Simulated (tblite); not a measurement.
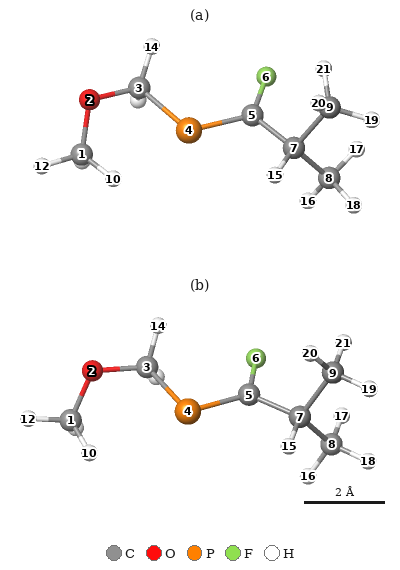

The structure of C6H12FOP before (top) and after (bottom) a relaxation, at one scale.

The picture is a ball-and-stick view, seen at a tilt.

All numbers below come from GFN2-xTB geometry optimisation, gas phase (tblite). 

**Describe what moved and what it gained.**

The largest move after the best rigid fit is that of an H atom, 0.66 Å. Largest moves by element: H 0.66 Å, P 0.49 Å, F 0.41 Å, C 0.38 Å, O 0.09 Å. Some distances before and after: C–P 2.831 → 3.201 Å, C–H 1.130 → 1.087 Å, C–C 1.499 → 1.531 Å, C–C 1.507 → 1.495 Å. Among the angles between lasting bonds that change: C–P–C 113.1° → 98.8°, P–C–C 115.7° → 124.6°, O–C–H 114.2° → 106.4°. Among other motions, groups turn about C–C by about 40°. After 77 geometry steps the energy has fallen by 85.5 kJ/mol.

Cost: the GFN2-xTB geometry optimisation behind this (21 atoms in its input) took 1.1 s of wall time on one thread of Intel Xeon Platinum 8259CL, with a peak memory of 0.18 GiB. The host was shared with other jobs, which can slow a run.
